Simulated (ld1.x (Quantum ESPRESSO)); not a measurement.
# How the radius of the model core shapes a PAW potential for S

Aim: generate and test one potential in full, then change the radius of the model core and see what happens to hardness, ghosts and transferability.

The numbers are computed with ld1.x (Quantum ESPRESSO) 7.5 (LDA (PZ), scalar-relativistic, spin-unpolarised reference atom).

## 1. The atom and the settings

Typed settings, in words:

| Quantity | Value |
| --- | --- |
| element | sulfur (S, Z = 16) |
| type | PAW |
| frozen core | [Ne] |
| valence charge | 6 |
| reference configuration | 3s2 3p3.5 (charge +0.5) |
| partial waves | 3s (bound): rcut 1.20, rcutus 1.25 bohr; 3s channel at -0.65 Ry: rcut 1.20, rcutus 1.25 bohr; 3p (bound): rcut 1.35, rcutus 1.55 bohr; 3p channel at 0.75 Ry: rcut 1.35, rcutus 1.55 bohr |
| local potential | all-electron potential smoothed inside 1.20 bohr (lloc = -1) |
| core correction | Bessel-smoothed model core inside 1.14 bohr |
| augmentation charge | PSQ, inside the norm-conserving radii |

An earlier all-electron run gives the scale for the radii.

All-electron outer shells of the reference configuration (LDA (PZ), scalar-relativistic, ld1.x):

```json
{"shell": "2p", "level (eV)": "-162.08", "outermost node (bohr)": "–", "outermost maximum (bohr)": "0.33"}
{"shell": "3s", "level (eV)": "-22.25", "outermost node (bohr)": "0.60", "outermost maximum (bohr)": "1.40"}
{"shell": "3p", "level (eV)": "-11.80", "outermost node (bohr)": "0.58", "outermost maximum (bohr)": "1.57"}
{"shell": "3d", "level (eV)": "-0.74", "outermost node (bohr)": "–", "outermost maximum (bohr)": "4.01"}
```

## 2. The first potential

The input, S.in:

```
 &input
   title='S', zed=16., rel=1, dft='PZ', iswitch=3,
   config='[Ne] 3s2 3p3.5',
   nld=2, rlderiv=1.70, eminld=-4.0, emaxld=5.0, deld=0.02
 /
 &inputp
   pseudotype=3, lpaw=.true., tm=.true., lloc=-1, rcloc=1.20,
   nlcc=.true., new_core_ps=.true., rcore=1.14,
   which_augfun='PSQ', rmatch_augfun_nc=.true.,
   file_pseudopw='S.UPF', file_wfcaegen='ae.wfc', file_wfcncgen='nc.wfc', file_beta='beta', file_chi='chi', file_wfcusgen='us.wfc'
 /
4
3S  1  0   2.00   0.00  1.20  1.25  0.0
3S  1  0   0.00  -0.65  1.20  1.25  0.0
3P  2  1   3.50   0.00  1.35  1.55  0.0
3P  2  1   0.00   0.75  1.35  1.55  0.0
 &test
   configts(1)='3s2 3p3.5'
 /
```

On the command line:

```
$ ld1.x < S.in > S.out
```

What the program wrote to S.out (without the banner and most projector matrices):

```text
     Program LD1 v.7.5
     --------------------------- All-electron run ----------------------------

     S
     scalar relativistic calculation

     atomic number is 16.00
     dft =PZ   lsd =0 sic =0 latt =0  beta=0.20 tr2=1.0E-14
     Exchange-correlation= PZ
                           (   1   1   0   0   0   0   0)
     mesh =1151 r(mesh) =  99.72449 a.u. xmin = -7.00 dx = 0.01250
     1 Ry =  13.60569312 eV, c = 137.03599908

     n l     nl                  e(Ry)          e(Ha)          e(eV)
     1 0     1S 1( 2.00)      -176.6070       -88.3035     -2402.8606
     2 0     2S 1( 2.00)       -15.9011        -7.9506      -216.3458
     2 1     2P 1( 6.00)       -11.9126        -5.9563      -162.0786
     3 0     3S 1( 2.00)        -1.6357        -0.8179       -22.2550
     3 1     3P 1( 3.50)        -0.8670        -0.4335       -11.7966

     final scf error:  6.1E-15 reached in  26 iterations

     Etot =    -795.315090 Ry,    -397.657545 Ha,  -10820.813057 eV

     Ekin =     797.706246 Ry,     398.853123 Ha,   10853.346392 eV
     Encl =   -1892.915591 Ry,    -946.457795 Ha,  -25754.428639 eV
     Eh   =     348.008419 Ry,     174.004209 Ha,    4734.895753 eV
     Exc  =     -48.114165 Ry,     -24.057082 Ha,    -654.626563 eV

     normalization and overlap integrals

     s(1S/1S) =  1.000000  <r> =   0.0972  <r2> =    0.0127  r(max) =   0.0633
     s(2S/2S) =  1.000000  <r> =   0.4810  <r2> =    0.2754  r(max) =   0.3877
     s(2P/2P) =  1.000000  <r> =   0.4433  <r2> =    0.2459  r(max) =   0.3254
     s(3S/3S) =  1.000000  <r> =   1.6658  <r2> =    3.2226  r(max) =   1.4048
     s(3P/3P) =  1.000000  <r> =   1.9750  <r2> =    4.6447  r(max) =   1.5721

     ------------------------ End of All-electron run ------------------------

     --------------------- Generating PAW atomic setup --------------------

      Generating local potential from pseudized AE potential:
      Matching radius rcloc =   1.2000

      Local pseudo, rcloc= 1.194 Estimated cut-off energy=    16.74 Ry

      Computing core charge for nlcc:

       r > 1.15 : true rho core
      Core charge pseudized with two Bessel functions
      Integrated core pseudo-charge :   2.14
      Wfc-us  3S rcutus= 1.255  Estimated cut-off energy=    27.09 Ry
      Wfc-us  3S rcutus= 1.255  Estimated cut-off energy=    28.39 Ry
      Wfc-us  3P rcutus= 1.533  Estimated cut-off energy=    31.70 Ry
      Wfc-us  3P rcutus= 1.533  Estimated cut-off energy=    34.95 Ry

     Required augmentation: PSQ   radius:    1.550000

     Q pseudized with Bessel functions
     Expected ecutrho=     153.8399 due to l1=  1   l2=  1

     Estimated PAW energy =  -63.128288 Ryd

     The PAW screened D coefficients
     1.17474     1.20021     0.00000     0.00000
     1.20021     1.22506     0.00000     0.00000
     0.00000     0.00000     0.67152     0.65671
     0.00000     0.00000     0.65671     0.64651

     The PAW descreened D coefficients (US)
     1.43165     1.39506     0.00000     0.00000
     1.39506     1.35995     0.00000     0.00000
     0.00000     0.00000     0.59700     0.53108
     0.00000     0.00000     0.53108     0.47631

     ------------------- End of pseudopotential generation -------------------

     [... the all-electron block is printed once more ...]


     Computing logarithmic derivative in   1.70520
     Computing logarithmic derivative in   1.70520
     Computing the partial wave expansion
     R is outside the sphere for l=    0 j= 0.00
     R is outside the sphere for l=    0 j= 0.00
     R is outside the sphere for l=    1 j= 0.00
     R is outside the sphere for l=    1 j= 0.00

     ---------------------- Testing the pseudopotential ----------------------

     S
     scalar relativistic calculation

     atomic number is 16.00   valence charge is  6.00
     dft = SLA  PZ   NOGX NOGC   lsd =0 sic =0 latt =0  beta=0.20 tr2=1.0E-14
     mesh =1151 r(mesh) =  99.72449 xmin = -7.00 dx = 0.01250

     n l     nl             e AE (Ry)        e PS (Ry)    De AE-PS (Ry)
     1 0     3S   1( 2.00)       -1.63572       -1.63573        0.00001
     2 1     3P   1( 3.50)       -0.86704       -0.86704        0.00000

     eps = 8.0E-15  iter =  3

     Etot =    -795.315090 Ry,    -397.657545 Ha,  -10820.813057 eV
     Etotps =   -63.128326 Ry,     -31.564163 Ha,    -858.904636 eV

     Ekin =      26.304675 Ry,      13.152337 Ha,     357.893331 eV
     Encl =     -56.053902 Ry,     -28.026951 Ha,    -762.652182 eV
     Ehrt =      14.735062 Ry,       7.367531 Ha,     200.480731 eV
     Ecxc =     -48.114161 Ry,     -24.057081 Ha,    -654.626516 eV
     (Ecc =      -2.950354 Ry,      -1.475177 Ha,     -40.141609 eV)

     ---------------------- End of pseudopotential test ----------------------
```

It took 1.1 s on 1 thread, shared host. (Generation and the later configuration tests together.)

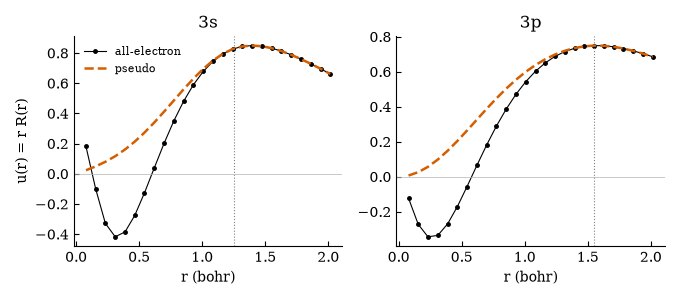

All-electron and pseudo partial waves (3s, 3p), with the matching radii dotted. The curves join 26 sampled radii.

## 3. Configuration tests

The input, S.test.in:

```
 &input
   title='S', zed=16., rel=1, dft='PZ', iswitch=2,
   config='[Ne] 3s2 3p3.5'
 /
 &test
   file_pseudo='S.UPF', nconf=10,
   configts(1)='3s2 3p3.5',
   configts(2)='3s2 3p4',
   configts(3)='3s2 3p3',
   configts(4)='3s2 3p2',
   configts(5)='3s2 3p4.3',
   configts(6)='3s2 3p1',
   configts(7)='3s2 3p0',
   configts(8)='3s0 3p6',
   configts(9)='3s2 3p3.5', lsdts(9)=1,
   configts(10)='3s2 3p4', lsdts(10)=1
 /
```

On the command line:

```
$ ld1.x < S.test.in > S.test.out
```

S.test.out, the pseudopotential blocks:

```text
     ---------------------- Testing the pseudopotential ----------------------

     S
     scalar relativistic calculation

     atomic number is 16.00   valence charge is  6.00
     dft =SLA  PZ   NOGX NOGC   lsd =0 sic =0 latt =0  beta=0.20 tr2=1.0E-14
     mesh =1151 r(mesh) =  99.72449 xmin = -7.00 dx = 0.01250

     n l     nl             e AE (Ry)        e PS (Ry)    De AE-PS (Ry)
     1 0     3S   1( 2.00)       -1.63572       -1.63573        0.00001
     2 1     3P   1( 3.50)       -0.86704       -0.86704        0.00000

     eps = 8.0E-15  iter =  3

     Etot =    -795.315090 Ry,    -397.657545 Ha,  -10820.813057 eV
     Etotps =   -63.128326 Ry,     -31.564163 Ha,    -858.904636 eV

     Ekin =      26.304675 Ry,      13.152337 Ha,     357.893331 eV
     Encl =     -56.053902 Ry,     -28.026951 Ha,    -762.652182 eV
     Ehrt =      14.735062 Ry,       7.367531 Ha,     200.480731 eV
     Ecxc =     -48.114161 Ry,     -24.057081 Ha,    -654.626516 eV
     (Ecc =      -2.950354 Ry,      -1.475177 Ha,     -40.141609 eV)

     ---------------------- End of pseudopotential test ----------------------

     ---------------------- Testing the pseudopotential ----------------------

     S
     [...]
     n l     nl             e AE (Ry)        e PS (Ry)    De AE-PS (Ry)
     1 0     3S   1( 2.00)       -1.27036       -1.27034       -0.00002
     2 1     3P   1( 4.00)       -0.52273       -0.52271       -0.00001

     eps = 7.4E-15  iter =  6

     Etot =    -795.661173 Ry,    -397.830586 Ha,  -10825.521747 eV
     Etotps =   -63.474429 Ry,     -31.737214 Ha,    -863.613602 eV
     dEtot_ae =      -0.346082 Ry
     dEtot_ps =      -0.346103 Ry,   Delta E=       0.000020 Ry

     [...]
     ---------------------- End of pseudopotential test ----------------------

     ---------------------- Testing the pseudopotential ----------------------

     S
     [...]
     n l     nl             e AE (Ry)        e PS (Ry)    De AE-PS (Ry)
     1 0     3S   1( 2.00)       -2.03097       -2.03111        0.00013
     2 1     3P   1( 3.00)       -1.24092       -1.24103        0.00010

     eps = 6.4E-15  iter =  6

     Etot =    -794.789283 Ry,    -397.394641 Ha,  -10813.659079 eV
     Etotps =   -62.602456 Ry,     -31.301228 Ha,    -851.749803 eV
     dEtot_ae =       0.525808 Ry
     dEtot_ps =       0.525871 Ry,   Delta E=      -0.000063 Ry

     [...]
     ---------------------- End of pseudopotential test ----------------------

     ---------------------- Testing the pseudopotential ----------------------

     S
     [...]
     n l     nl             e AE (Ry)        e PS (Ry)    De AE-PS (Ry)
     1 0     3S   1( 2.00)       -2.89576       -2.89670        0.00094
     2 1     3P   1( 2.00)       -2.06356       -2.06442        0.00086

     eps = 2.9E-15  iter = 11

     Etot =    -793.144886 Ry,    -396.572443 Ha,  -10791.285919 eV
     Etotps =   -60.957548 Ry,     -30.478774 Ha,    -829.369691 eV
     dEtot_ae =       2.170205 Ry
     dEtot_ps =       2.170778 Ry,   Delta E=      -0.000574 Ry

     [...]
     ---------------------- End of pseudopotential test ----------------------

     ---------------------- Testing the pseudopotential ----------------------

     S
     [...]
     n l     nl             e AE (Ry)        e PS (Ry)    De AE-PS (Ry)
     1 0     3S   1( 2.00)       -1.06816       -1.06814       -0.00002
     2 1     3P   1( 4.30)       -0.33268       -0.33267       -0.00001

     eps = 4.2E-15  iter =  9

     Etot =    -795.789131 Ry,    -397.894565 Ha,  -10827.262704 eV
     Etotps =   -63.602397 Ry,     -31.801198 Ha,    -865.354690 eV
     dEtot_ae =      -0.474040 Ry
     dEtot_ps =      -0.474070 Ry,   Delta E=       0.000030 Ry

     [...]
     ---------------------- End of pseudopotential test ----------------------

     ---------------------- Testing the pseudopotential ----------------------

     S
     [...]
     n l     nl             e AE (Ry)        e PS (Ry)    De AE-PS (Ry)
     1 0     3S   1( 2.00)       -3.84280       -3.84605        0.00325
     2 1     3P   1( 1.00)       -2.97061       -2.97377        0.00316

     eps = 5.0E-17  iter =  7

     Etot =    -790.634339 Ry,    -395.317169 Ha,  -10757.128187 eV
     Etotps =   -58.445011 Ry,     -29.222505 Ha,    -795.184882 eV
     dEtot_ae =       4.680752 Ry
     dEtot_ps =       4.683316 Ry,   Delta E=      -0.002564 Ry

     [...]
     ---------------------- End of pseudopotential test ----------------------

     ---------------------- Testing the pseudopotential ----------------------

     S
     [...]
     n l     nl             e AE (Ry)        e PS (Ry)    De AE-PS (Ry)
     1 0     3S   1( 2.00)       -4.85530       -4.86381        0.00851  !
     2 1     3P   1( 0.00)       -3.94609       -3.95470        0.00861  !

     eps = 9.6E-17  iter =  7

     Etot =    -787.181154 Ry,    -393.590577 Ha,  -10710.145211 eV
     Etotps =   -54.986089 Ry,     -27.493045 Ha,    -748.123860 eV
     dEtot_ae =       8.133937 Ry
     dEtot_ps =       8.142237 Ry,   Delta E=      -0.008300 Ry

     [...]
     ---------------------- End of pseudopotential test ----------------------

     ---------------------- Testing the pseudopotential ----------------------

     S
     [...]
     n l     nl             e AE (Ry)        e PS (Ry)    De AE-PS (Ry)
     1 0     3S   1( 0.00)       -1.36598       -1.36605        0.00007
     2 1     3P   1( 6.00)       -0.59962       -0.59964        0.00002

     eps = 6.0E-16  iter =  7

     Etot =    -794.146619 Ry,    -397.073310 Ha,  -10804.915197 eV
     Etotps =   -61.959804 Ry,     -30.979902 Ha,    -843.006086 eV
     dEtot_ae =       1.168471 Ry
     dEtot_ps =       1.168522 Ry,   Delta E=      -0.000051 Ry

     [...]
     ---------------------- End of pseudopotential test ----------------------

     ---------------------- Testing the pseudopotential ----------------------

     S
     [...]
     n l     nl             e AE (Ry)        e PS (Ry)    De AE-PS (Ry)
     1 0     3S   1( 1.00)       -1.69634       -1.69632       -0.00002
     2 1     3P   1( 3.00)       -0.92227       -0.92225       -0.00002
     1 0     3S   2( 1.00)       -1.53471       -1.53488        0.00017
     2 1     3P   2( 0.50)       -0.77616       -0.77627        0.00012

     eps = 9.3E-16  iter =  6

     Etot =    -795.404985 Ry,    -397.702493 Ha,  -10822.036136 eV
     Etotps =   -63.218144 Ry,     -31.609072 Ha,    -860.126668 eV
     dEtot_ae =      -0.089895 Ry
     dEtot_ps =      -0.089818 Ry,   Delta E=      -0.000077 Ry

     [...]
     ---------------------- End of pseudopotential test ----------------------

     ---------------------- Testing the pseudopotential ----------------------

     S
     [...]
     n l     nl             e AE (Ry)        e PS (Ry)    De AE-PS (Ry)
     1 0     3S   1( 1.00)       -1.31759       -1.31754       -0.00005
     2 1     3P   1( 3.00)       -0.56481       -0.56477       -0.00004
     1 0     3S   2( 1.00)       -1.19920       -1.19927        0.00007
     2 1     3P   2( 1.00)       -0.46030       -0.46034        0.00005

     eps = 2.9E-15  iter =  6

     Etot =    -795.713066 Ry,    -397.856533 Ha,  -10826.227790 eV
     Etotps =   -63.526284 Ry,     -31.763142 Ha,    -864.319130 eV
     dEtot_ae =      -0.397976 Ry
     dEtot_ps =      -0.397958 Ry,   Delta E=      -0.000018 Ry

     [...]
     ---------------------- End of pseudopotential test ----------------------
```

Excitation and ionisation energies from 3s2 3p3.5, with the error of the potential. Spin-polarised rows fill open shells by Hund's rule and count from the unpolarised reference.

```tsv
valence configuration	charge	ΔE all-electron (eV)	error AE − PS (meV)
3s2 3p4	0	-4.709	+0.3
3s2 3p3	+1	7.154	-0.9
3s2 3p2	+2	29.527	-7.8
3s2 3p4.3	-0.3	-6.450	+0.4
3s2 3p1	+3	63.685	-35
3s2 3p0	+4	110.668	-113
3s0 3p6	0	15.898	-0.7
3s2 3p3.5 (spin-polarised)	+0.5	-1.223	-1.0
3s2 3p4 (spin-polarised)	0	-5.415	-0.2
```

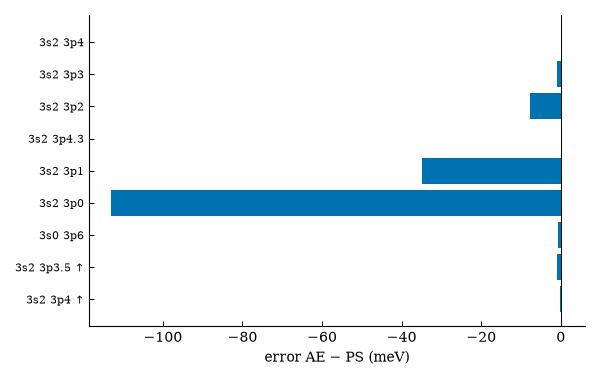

Error of the potential in each test configuration; ↑ marks spin-polarised tests.

(Continued in part 2 of 2.)
